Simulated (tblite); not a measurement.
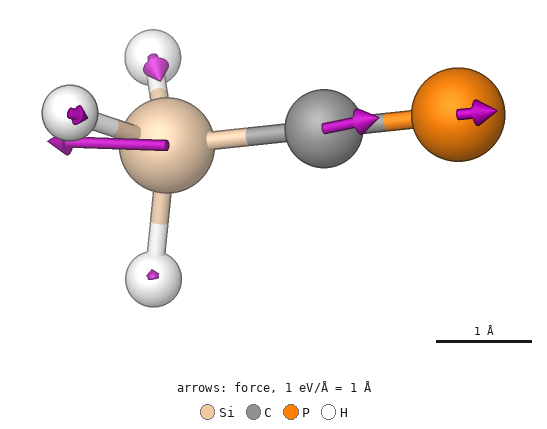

Starting geometry of CH3PSi with the computed forces as purple arrows. The picture is a ball-and-stick view, seen at a tilt.

All numbers below come from GFN2-xTB geometry optimisation, gas phase in tblite 0.8.0. 

### What follows when this structure is relaxed?

It isn't relaxed: the largest force vector, on the Si atom, is 1.40 eV/Å. The final displacements follow the starting forces only in part (cosine between the two patterns 0.57). Over 21 geometry steps the energy falls by 3.24 kJ/mol. An H atom moves most after the best rigid fit: 0.045 Å. Largest moves by element: H 0.045 Å, P 0.028 Å, Si 0.027 Å, C 0.022 Å. Near-neighbour distances that change, for instance: C–Si 1.805 → 1.847 Å, H–Si 1.489 → 1.465 Å, C–P 1.556 → 1.561 Å. Among the angles between lasting bonds that change: H–Si–H 108.8° → 110.9°.

Timing: the GFN2-xTB geometry optimisation behind this (6 atoms in its input) took 0.09 s of wall time on one thread of Arm Neoverse N1, with a peak memory of 0.18 GiB. The host was shared with other jobs.
